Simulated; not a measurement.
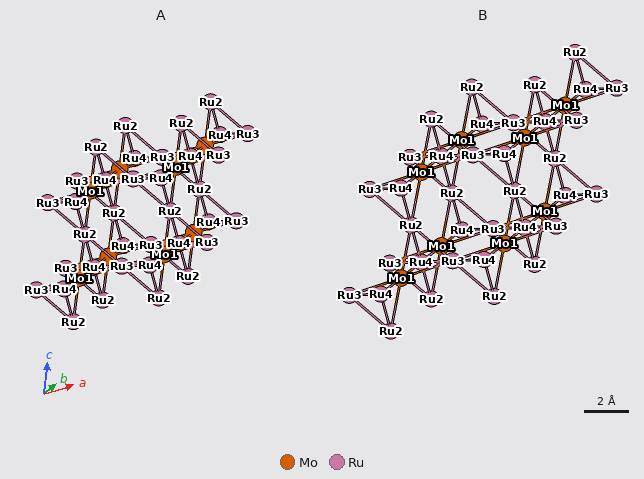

Two geometries of solid MoRu$_{3}$ (a generated structure, set up in R-3m) (coarse preliminary run), drawn at one scale. One is the start of a relaxation, the other its converged end. The picture is a ball-and-stick view of the cell of the calculation, seen slightly off an axis.

All numbers below come from an electronic-structure code, DFT PBE, scalar-relativistic, plane waves, PAW. (plane-wave cutoff 420 eV; k-point mesh 6 × 6 × 6; occupations gaussian; smearing width 0.1 eV; no spin polarisation; cell and atoms relaxed; force threshold 0.04 eV/Å; at most 70 steps)

> Which geometry has the lower energy?

Structure B is the relaxed one. The atoms keep their places relative to the cell (all moves are under 0.005 Å). The volume changes by +64.3 %, with a = b = c 4.086 → 5.034 Å (+23.2 %), α 67.1° → 60.6°, β 67.1° → 60.6°, γ 67.1° → 60.6°. Some distances before and after: Mo1–Ru2 2.043 → 2.517 Å, Ru2–Ru3 2.259 → 2.538 Å. Bond angles that change, for instance: Ru2–Mo1–Ru3 67.1° → 60.6°, Ru2–Mo1–Ru3 112.9° → 119.4°, Mo1–Ru3–Ru2 123.6° → 120.3°. The space group stays R-3m (No. 166). Over 9 accepted moves (11 points after the start) the energy falls by 3643 meV per atom. All forces vanish by symmetry, so only the cell relaxes. The pressure goes from 193.35 to −0.12 GPa. The SCF was repeated twice at an unchanged geometry on a basis and grid sized afresh for the cell, which shifted the energy by 105 meV per atom at most.

Run time: a run of the PBE cell relaxation behind this (4 atoms in its input) needed 51 s of wall time on one thread of Arm Neoverse V2, with a peak memory of 0.41 GiB. Launch command: `dft run input.yaml --threads 1 --pin off --max-ram 2560MiB --backend cpu --events-out ev --progress --plain --runs-dir out`. The host was shared, and the program was a development build.
